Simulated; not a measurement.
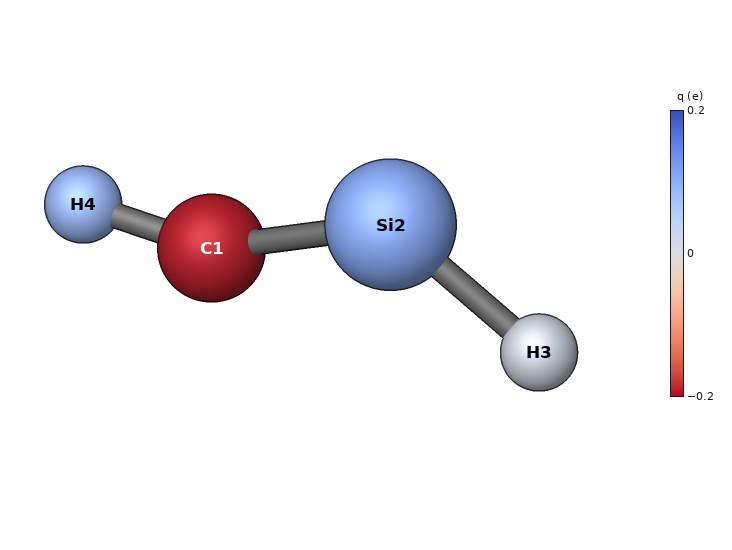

Atoms are coloured by their Mulliken charges. The computed structure is the end point of a PBE-D4/def2-SVP optimisation. No frequency run is at hand to confirm it as a minimum. Level of theory: RKS PBE-D4/def2-SVP.

List the Mulliken charges.

| atom | value (e) |
| --- | --- |
| C1 | −0.19 |
| Si2 | 0.10 |
| H3 | 0.01 |
| H4 | 0.08 |

Mulliken values depend strongly on the basis set and can even reverse the polarity of a bond.

Timing: the run behind this (4 atoms in its input) took 2.9 s (wall time) on 2 threads of Arm Neoverse V2. The host was shared, and the program was a development build.
